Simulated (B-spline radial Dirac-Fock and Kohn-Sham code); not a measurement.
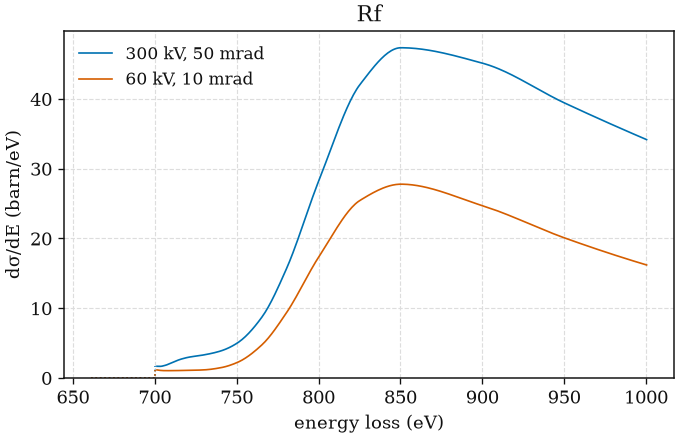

Energy-differential cross section of an inner-shell edge in electron energy loss, for the beam voltage and collection angle in the key. Species: neutral rutherfordium, N7 (4f7/2) edge at 700.3 eV (a computed orbital energy). The calculation used the first Born approximation on oscillator strengths in a Dirac–Hartree–Slater potential with a Latter tail, continuum alone (no white lines or fine structure) (a radial B-spline solver).

Question: What partial cross section goes with a 100 eV window at 300 kV, 50 mrad?

Answer: 869 barn.
